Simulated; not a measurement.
# FeCo/LiF/FeCo, plane by plane

A film of LiF between FeCo on both sides, with empty space beyond the electrodes. The atoms were relaxed with PBE.

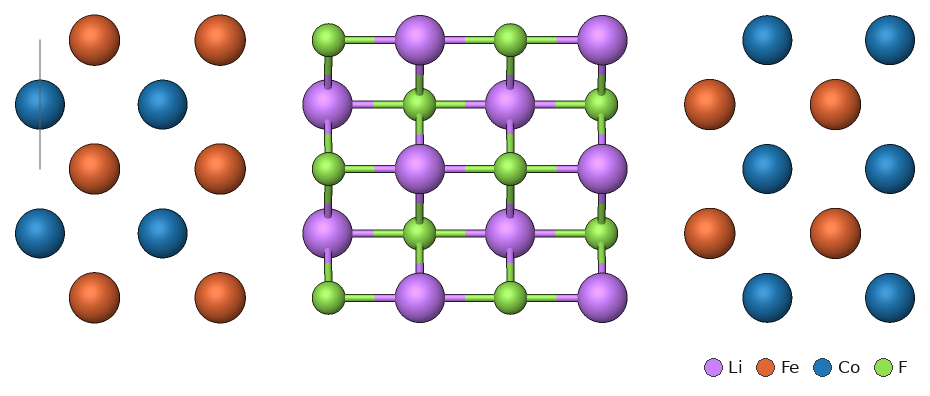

LiF has the rock-salt structure here. Left to right the picture shows four planes of FeCo, four planes that hold Li and F, and four planes of FeCo. From its first to its last plane the LiF film measures 6.12 Å. On both sides the electrode's nearest plane stands 2.41 Å away. To share one net in the plane, the materials are stretched (+) or compressed (−) along the interface: FeCo by +1.3 %.

```
plane         atoms  distance to the next (Å)
    1          1 Co                      1.22
    2          1 Fe                      1.52
    3          1 Co                      1.29
    4          1 Fe                      2.41
    5  1 F and 1 Li                      2.05
    6  1 F and 1 Li                      2.02
    7  1 F and 1 Li                      2.05
    8  1 F and 1 Li                      2.41
    9          1 Fe                      1.29
   10          1 Co                      1.52
   11          1 Fe                      1.22
   12          1 Co
```

Run time: 2.9 min on 4 threads of Arm Neoverse V2, shared host (relaxation of atoms, PBE, spin-polarised, LiFeCoF, 16 atoms, k-mesh 8×8×1, cutoff 420 eV).
